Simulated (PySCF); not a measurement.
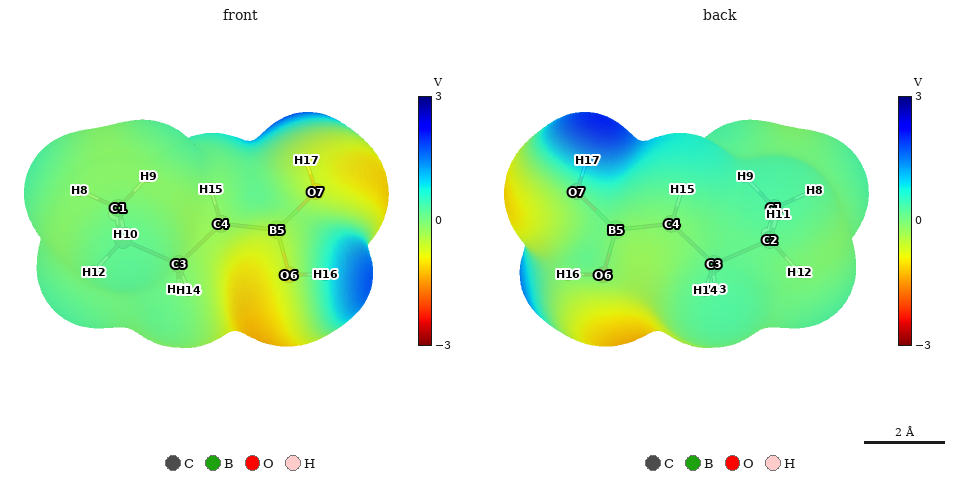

The picture shows: C4H10BO2 (SMILES CCC[CH]B(O)O) (doublet). The electrostatic potential painted on the density surface at 0.001 e/bohr³, seen from the front and from behind; red is negative and blue positive.

Geometry: GFN2-xTB.

Theory: UKS B3LYP, pcH-1 on B C H O, non-relativistic, mean-field spin-orbit, GIAO in PySCF.

```xyz
17

C    -1.9506    0.3010    0.9320
C    -1.7478   -0.2558   -0.4717
C    -0.3117   -0.7535   -0.6701
C     0.7022    0.3207   -0.5844
B     2.0889    0.1387    0.0418
O     2.4445   -1.0794    0.5400
O     3.0164    1.1530    0.1381
H    -2.9659    0.6714    1.0571
H    -1.2550    1.1169    1.1171
H    -1.7702   -0.4716    1.6756
H    -1.9669    0.5208   -1.2080
H    -2.4417   -1.0821   -0.6409
H    -0.2488   -1.2172   -1.6657
H    -0.0704   -1.5335    0.0544
H     0.4038    1.2687   -1.0173
H     3.3296   -1.0819    0.9044
H     2.7367    1.9957   -0.2122
```

Q: Which sites attract a positive test charge, and which a negative one?

A: A positive charge is drawn to the negative regions and a negative charge to the positive ones. The most negative region (about −1.3 V) lies over O6, the most positive (about +2.0 V) over H17. O6 is a likely acceptor of a hydrogen bond.

Run time: the PySCF run behind this (17 atoms in its input) needed 67 s of wall time on one thread of Arm Neoverse V1, with a peak memory of 0.97 GiB. The host was shared with other jobs.
